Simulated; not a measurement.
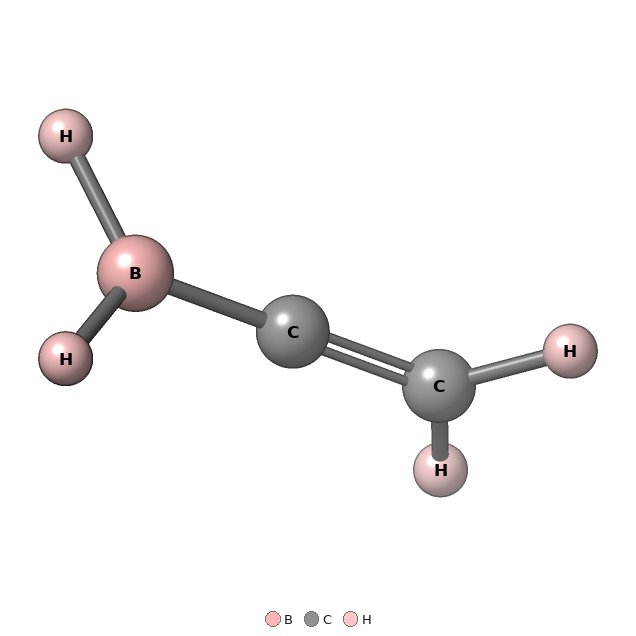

Orthographic view. Atoms fade into the background with distance from the viewer. The species has charge −1 and is a spin singlet. The computed structure is the end point of a PBE0-D4/def2-TZVPD optimisation. No frequency run is at hand to confirm it as a minimum.

> Give the standard InChI.

InChI=1S/C2H4B/c1-2-3/h1,3H2/q-1

The PBE0-D4/def2-TZVPD relaxation behind this (7 atoms in its input) took 20 s on 2 threads of Arm Neoverse N1. The host was shared with other jobs. The program was a development build.
